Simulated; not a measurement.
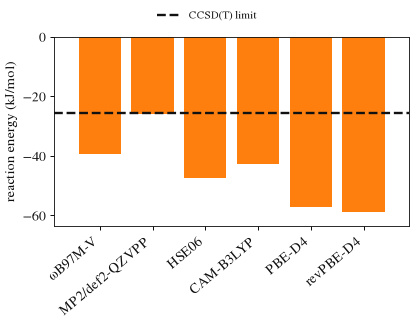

Electronic reaction energy of CH₅ClO₂Ti ([CH3][Ti]([OH])([OH])[Cl]) + SiH₂OF₂ (O[SiH](F)F) → TiH₂O₂ClF ([OH][Ti]([OH])([F])[Cl]) + CH₅FOSi (C[SiH](O)F) (SMILES in brackets) at several levels (functionals in def2-TZVPP unless a basis is named), isolated molecules at PBE0-D4 triple-zeta geometries, minima by their frequencies, no zero-point or thermal terms. The line is frozen-core CCSD(T) at the basis limit (MP2 extrapolated from triple and quadruple zeta, plus CCSD(T) less MP2 in a smaller set). No dispersion term is added to HSE06 and CAM-B3LYP. The distance of MP2/def2-QZVPP to the limit includes basis error. The limit lies 8.2 kJ/mol from CCSD(T)/def2-TZVPP, so the line itself is uncertain by a part of that.

**What range do the values span, the line included?**

From −59.0 kJ/mol (revPBE-D4) to −25.7 kJ/mol (CCSD(T) limit).

**Give the values.**

```
         level  kJ/mol  less CCSD(T) limit
       ωB97M-V   −39.3               −13.7
MP2/def2-QZVPP   −25.8                −0.1
         HSE06   −47.3               −21.6
     CAM-B3LYP   −42.7               −17.0
        PBE-D4   −57.3               −31.6
     revPBE-D4   −59.0               −33.3
 CCSD(T) limit   −25.7                 0.0
```

Note: no scalar relativity up to krypton; outer-core shells are correlated without core-valence functions, which makes the correlated values less sure.
